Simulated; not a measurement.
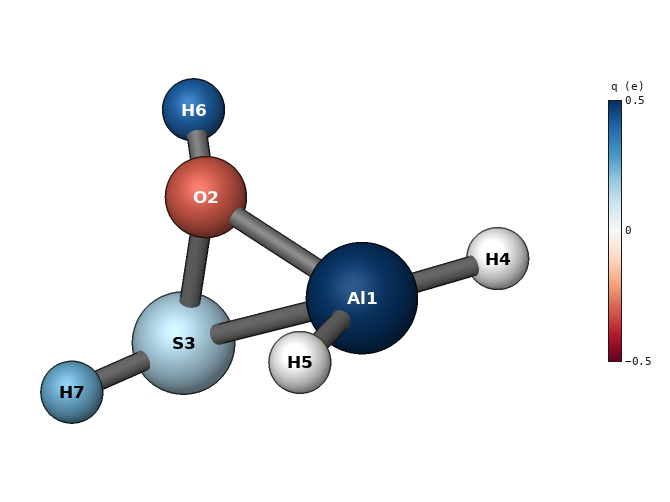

Atoms are coloured by their Mulliken charges. The species has charge +1 and is a spin singlet. Computed geometry: PBE0-D4/def2-TZVP optimisation. No frequency run is at hand to confirm it as a minimum. Properties computed with RKS PBE0-D4/def2-TZVP.

> Which atom carries the highest charge (most positive or least negative)?

Al1 (0.49 e).

> And the lowest?

O2 (−0.31 e).

Give the Mulliken charges atom by atom.

| atom | value (e) |
| --- | --- |
| Al1 | 0.49 |
| O2 | −0.31 |
| S3 | 0.16 |
| H4 | 0.00 |
| H5 | 0.00 |
| H6 | 0.41 |
| H7 | 0.25 |

Mulliken values depend strongly on the basis set and can even reverse the polarity of a bond.

The PBE0-D4/def2-TZVP relaxation behind this (7 atoms in its input) needed 20 s of wall time on 2 threads of Intel Xeon Platinum 8488C. The host was shared, so the time is rough. The program was a development build.
